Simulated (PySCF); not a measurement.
CH6B2FN: geometry relaxation

System: CH6B2FN.
Method: PBE0-D3(BJ)/def2-SVP geometry optimisation, gas phase (PySCF 2.14.0).

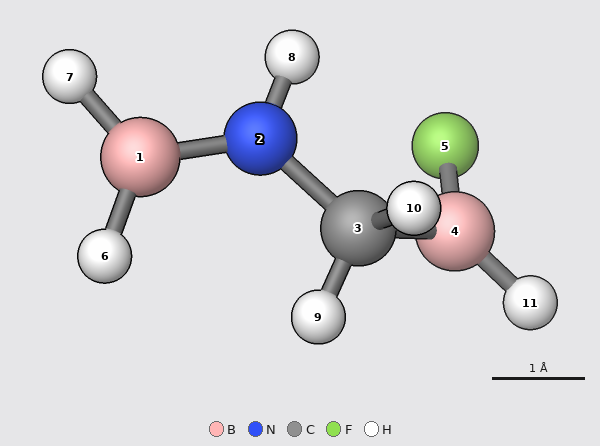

*The input geometry (ball-and-stick view, seen at a tilt; atoms are numbered from 1 in the order of the input).*

Bond lengths as drawn: B–C 1.63 Å, B–F 1.30 Å, B–H 1.13 to 1.20 Å, B–N 1.34 Å, C–H 1.07 to 1.10 Å, C–N 1.45 Å and H–N 1.01 Å.

### Summary

| quantity | value |
| --- | --- |
| outcome | converged |
| total energy | −245.624307 hartree |
| dipole moment | 1.92 D |
| point group | C1 |
| hardware | 1 CPU thread, shared host |
| wall time | 29 s |
| peak memory | 0.41 GiB |

### Input
```
{"job": {"xc": "PBE0", "basis": "def2-SVP", "d3": "d3bj", "grid": 1, "shake": 0.01, "kind": "geom"}, "charge": 0, "multiplicity": 1}
B     -1.862440     0.276000     0.365960
N     -0.616940    -0.209860     0.485880
C      0.374550    -0.334070    -0.563640
B      1.875040     0.180570    -0.173160
F      2.098120     0.506570     1.064170
H     -2.255900     0.665700    -0.694810
H     -2.557850     0.350330     1.311320
H     -0.241550    -0.493480     1.382280
H      0.021610     0.185610    -1.428030
H      0.479710    -1.393270    -0.843620
H      2.723770     0.240070    -0.922010
```

The first line tells a small driver script what to run in PySCF; the rest is the geometry in Å.

Launch command:
```bash
OMP_NUM_THREADS=1 python <driver script> task.json out
```

### Log
```
step   0  E = -245.61510013  max force = 0.061980
step   1  E = -245.62339740  max force = 0.012222
step   2  E = -245.62405677  max force = 0.002519
step   3  E = -245.62412985  max force = 0.001625
step   4  E = -245.62417147  max force = 0.002063
step   5  E = -245.62419832  max force = 0.000722
step   6  E = -245.62421051  max force = 0.000985
step   7  E = -245.62421597  max force = 0.001388
step   8  E = -245.62423961  max force = 0.000722
step   9  E = -245.62426762  max force = 0.000428
step  10  E = -245.62428534  max force = 0.000374
step  11  E = -245.62430194  max force = 0.000304
step  12  E = -245.62431148  max force = 0.000503
step  13  E = -245.62429913  max force = 0.000884
step  14  E = -245.62430705  max force = 0.000335
step  15  E = -245.62430159  max force = 0.000212
step  16  E = -245.62430704  max force = 0.000261
optimisation converged
```

### Trajectory as extended XYZ (Å, eV, eV/Å), 10 of the 17 frames kept, from step=0 to step=16
```
11
Properties=species:S:1:pos:R:3:forces:R:3 step=0 energy=-6683.52730
B    -1.8624    0.2760    0.3660   -1.5178   0.7661  -0.3868
N    -0.6169   -0.2099    0.4859    2.3183  -0.6901   0.0500
C     0.3745   -0.3341   -0.5636    1.3788   0.0353   1.4317
B     1.8750    0.1806   -0.1732   -3.1872  -0.7095   0.1437
F     2.0981    0.5066    1.0642    0.3014   0.2653   1.0635
H    -2.2559    0.6657   -0.6948   -0.0646   0.0506  -0.3989
H    -2.5579    0.3503    1.3113   -0.4915  -0.0037   0.7378
H    -0.2415   -0.4935    1.3823   -0.2072  -0.0187   0.2072
H     0.0216    0.1856   -1.4280   -0.3053   0.4762  -1.1068
H     0.4797   -1.3933   -0.8436    0.1179  -0.2604  -0.3072
H     2.7238    0.2401   -0.9220    1.6572   0.0889  -1.4341
11
Properties=species:S:1:pos:R:3:forces:R:3 step=2 energy=-6683.77102
B    -1.8859    0.1085    0.3647    0.0325  -0.0664  -0.0509
N    -0.5796   -0.3492    0.4844    0.0324   0.0687   0.0414
C     0.4545   -0.3490   -0.5262   -0.0787   0.0415  -0.0399
B     1.7767    0.4085   -0.1608   -0.0432   0.1295  -0.0591
F     1.9323    0.8934    1.0603    0.0553  -0.0300   0.0038
H    -2.2759    0.5076   -0.7107    0.0187   0.0069  -0.0053
H    -2.6027    0.0867    1.3380    0.0045  -0.0005   0.0090
H    -0.2549   -0.6422    1.4000   -0.0037  -0.0207  -0.0109
H     0.0541    0.0975   -1.4555    0.0279  -0.0212   0.0304
H     0.7419   -1.3777   -0.8301    0.0037  -0.0396  -0.0115
H     2.6783    0.5817   -0.9576   -0.0493  -0.0682   0.0930
11
Properties=species:S:1:pos:R:3:forces:R:3 step=4 energy=-6683.77415
B    -1.8970    0.0901    0.3475   -0.0240   0.0038  -0.0312
N    -0.5828   -0.3319    0.4856    0.0467   0.0085   0.0351
C     0.4531   -0.3245   -0.5206   -0.0202   0.0127  -0.0153
B     1.7784    0.4230   -0.1513   -0.0135  -0.1061   0.0774
F     1.9535    0.8829    1.0765    0.0043   0.0376   0.0174
H    -2.2725    0.4835   -0.7352   -0.0142  -0.0030   0.0017
H    -2.6267    0.0544    1.3115    0.0024  -0.0043  -0.0117
H    -0.2614   -0.6300    1.4004    0.0002  -0.0028   0.0049
H     0.0583    0.1167   -1.4517   -0.0259   0.0090  -0.0300
H     0.7459   -1.3545   -0.8219    0.0136   0.0095  -0.0039
H     2.6898    0.5559   -0.9343    0.0305   0.0349  -0.0443
11
Properties=species:S:1:pos:R:3:forces:R:3 step=5 energy=-6683.77488
B    -1.9010    0.0849    0.3378   -0.0211  -0.0090  -0.0023
N    -0.5840   -0.3269    0.4840    0.0259   0.0029   0.0092
C     0.4551   -0.3184   -0.5185   -0.0069   0.0020  -0.0118
B     1.7828    0.4209   -0.1412   -0.0109  -0.0372   0.0352
F     1.9572    0.8824    1.0865   -0.0048   0.0083   0.0079
H    -2.2801    0.4730   -0.7454    0.0069  -0.0024  -0.0036
H    -2.6331    0.0440    1.2995   -0.0046  -0.0014  -0.0060
H    -0.2658   -0.6257    1.3997   -0.0054   0.0065   0.0078
H     0.0632    0.1244   -1.4506   -0.0031   0.0080  -0.0103
H     0.7492   -1.3480   -0.8209    0.0014   0.0060  -0.0037
H     2.6953    0.5551   -0.9244    0.0225   0.0163  -0.0224
11
Properties=species:S:1:pos:R:3:forces:R:3 step=7 energy=-6683.77536
B    -1.9225    0.0473    0.2845    0.0235  -0.0002   0.0031
N    -0.5923   -0.3038    0.4724   -0.0288  -0.0461  -0.0093
C     0.4670   -0.2852   -0.5083    0.0142  -0.0231   0.0046
B     1.7972    0.4243   -0.0870    0.0177   0.0714  -0.0466
F     1.9545    0.8637    1.1518   -0.0195  -0.0305  -0.0127
H    -2.2873    0.4047   -0.8139    0.0069   0.0017  -0.0080
H    -2.6790   -0.0116    1.2258   -0.0031  -0.0035   0.0010
H    -0.2895   -0.5921    1.3966    0.0000   0.0283   0.0118
H     0.0961    0.1686   -1.4445    0.0315   0.0104   0.0227
H     0.7675   -1.3120   -0.8177   -0.0255   0.0017   0.0002
H     2.7271    0.5618   -0.8533   -0.0169  -0.0100   0.0333
11
Properties=species:S:1:pos:R:3:forces:R:3 step=9 energy=-6683.77676
B    -1.9278    0.0210    0.2430    0.0044   0.0103  -0.0202
N    -0.5967   -0.3086    0.4566   -0.0065  -0.0220   0.0144
C     0.4808   -0.2789   -0.5044   -0.0040  -0.0054   0.0049
B     1.7931    0.4403   -0.0474    0.0109  -0.0177   0.0018
F     1.9101    0.8544    1.2038    0.0015   0.0204   0.0067
H    -2.2762    0.3625   -0.8660   -0.0033  -0.0046   0.0007
H    -2.7001   -0.0382    1.1718    0.0027  -0.0035  -0.0026
H    -0.3044   -0.5713    1.3919    0.0068   0.0069   0.0000
H     0.1305    0.1862   -1.4418   -0.0095   0.0082  -0.0111
H     0.7869   -1.3020   -0.8184    0.0048   0.0022   0.0004
H     2.7426    0.6002   -0.7825   -0.0077   0.0052   0.0051
11
Properties=species:S:1:pos:R:3:forces:R:3 step=11 energy=-6683.77770
B    -1.9343   -0.0227    0.1853   -0.0099   0.0010   0.0083
N    -0.6028   -0.3189    0.4404    0.0111   0.0097  -0.0083
C     0.4990   -0.2669   -0.4924    0.0025   0.0070   0.0156
B     1.7874    0.4677    0.0067   -0.0121  -0.0068   0.0118
F     1.8596    0.8791    1.2623   -0.0029   0.0155  -0.0076
H    -2.2596    0.3005   -0.9360   -0.0003  -0.0077  -0.0005
H    -2.7305   -0.0923    1.0929   -0.0009   0.0003  -0.0012
H    -0.3273   -0.5566    1.3875   -0.0030  -0.0107  -0.0021
H     0.1684    0.2079   -1.4326   -0.0077  -0.0067  -0.0043
H     0.8241   -1.2824   -0.8104    0.0121   0.0014   0.0015
H     2.7547    0.6502   -0.6972    0.0110  -0.0031  -0.0133
11
Properties=species:S:1:pos:R:3:forces:R:3 step=12 energy=-6683.77795
B    -1.9332   -0.0335    0.1804   -0.0112  -0.0049   0.0134
N    -0.6021   -0.3282    0.4397    0.0200   0.0258  -0.0097
C     0.5028   -0.2684   -0.4891   -0.0005   0.0065   0.0125
B     1.7826    0.4810    0.0102   -0.0166   0.0025   0.0163
F     1.8450    0.9079    1.2610   -0.0068   0.0038  -0.0136
H    -2.2549    0.2905   -0.9416   -0.0008  -0.0063  -0.0009
H    -2.7326   -0.1065    1.0849   -0.0011   0.0020  -0.0005
H    -0.3285   -0.5638    1.3878   -0.0059  -0.0146  -0.0016
H     0.1712    0.2030   -1.4309   -0.0057  -0.0113   0.0001
H     0.8373   -1.2813   -0.8049    0.0117   0.0007   0.0012
H     2.7513    0.6650   -0.6911    0.0169  -0.0041  -0.0172
11
Properties=species:S:1:pos:R:3:forces:R:3 step=14 energy=-6683.77783
B    -1.9284   -0.0320    0.2075    0.0026  -0.0098   0.0026
N    -0.5958   -0.3362    0.4491    0.0074   0.0172   0.0033
C     0.4994   -0.2760   -0.4904   -0.0042  -0.0023  -0.0123
B     1.7768    0.4937   -0.0178   -0.0023   0.0155   0.0029
F     1.8456    0.9539    1.2205   -0.0052  -0.0127  -0.0084
H    -2.2609    0.2992   -0.9093   -0.0006   0.0012  -0.0007
H    -2.7181   -0.1061    1.1202    0.0003   0.0018   0.0012
H    -0.3145   -0.5842    1.3917   -0.0028  -0.0020   0.0020
H     0.1514    0.1782   -1.4353    0.0047  -0.0072   0.0068
H     0.8438   -1.2884   -0.7971   -0.0028  -0.0027   0.0033
H     2.7395    0.6636   -0.7325    0.0029   0.0008  -0.0007
11
Properties=species:S:1:pos:R:3:forces:R:3 step=16 energy=-6683.77783
B    -1.9278   -0.0318    0.2084    0.0001  -0.0074   0.0005
N    -0.5951   -0.3356    0.4488    0.0045   0.0134   0.0048
C     0.4994   -0.2764   -0.4915   -0.0005  -0.0052  -0.0123
B     1.7764    0.4937   -0.0186   -0.0052   0.0090   0.0015
F     1.8425    0.9527    1.2201    0.0034  -0.0058  -0.0042
H    -2.2616    0.2989   -0.9082   -0.0003   0.0004   0.0004
H    -2.7165   -0.1050    1.1220    0.0001   0.0015   0.0013
H    -0.3131   -0.5831    1.3914   -0.0015  -0.0013   0.0007
H     0.1512    0.1769   -1.4364    0.0007  -0.0042   0.0019
H     0.8435   -1.2892   -0.7976   -0.0024  -0.0022   0.0045
H     2.7399    0.6646   -0.7320    0.0010   0.0018   0.0009
```

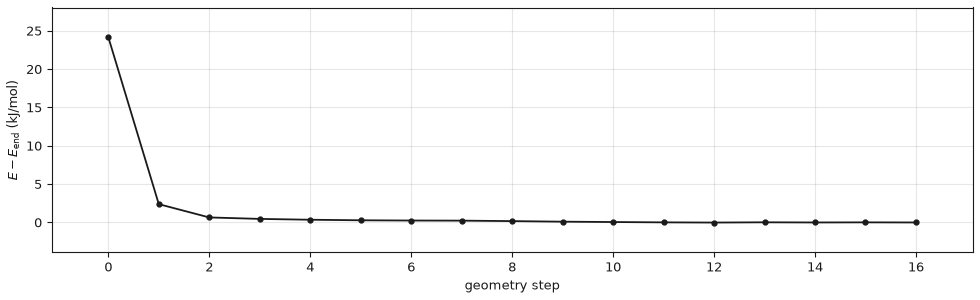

*Progress of the relaxation, step by step (steps are counted from 0).*

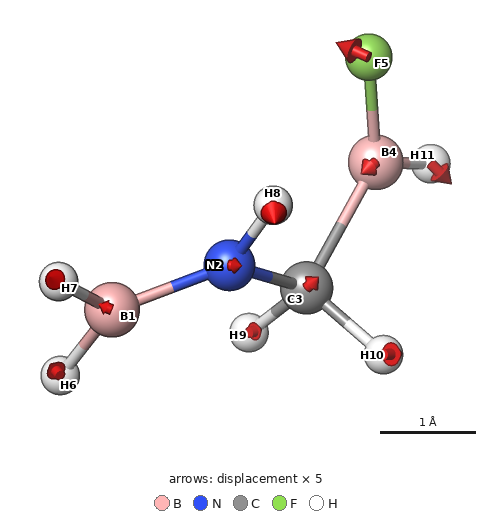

*The starting structure with the displacements as red arrows, magnified 5 times (ball-and-stick view, seen at a tilt). The two geometries are laid on each other by the best rigid fit.*

The energy falls by 24.2 kJ/mol in 16 geometry steps. The largest force component goes from 3.2 to 0.013 eV/Å. The atom that moves furthest after the best rigid fit is F5 (0.085 Å). By element the largest moves are F 0.085 Å, H 0.079 Å, B 0.047 Å, C 0.038 Å, N 0.030 Å. Among the contacts that change: B4–H11 1.133 → 1.211 Å, C3–B4 1.634 → 1.564 Å, B1–N2 1.342 → 1.388 Å, C3–H9 1.069 → 1.104 Å. Among the angles that change: H9–C3–H10 107.1° → 103.6°, B1–N2–H8 121.6° → 118.8°, N2–C3–H10 109.4° → 112.1°. (Atoms are counted from 1 in the order of the input.)

Hardware used: one thread of AMD EPYC 9R45. The machine was shared with other jobs.
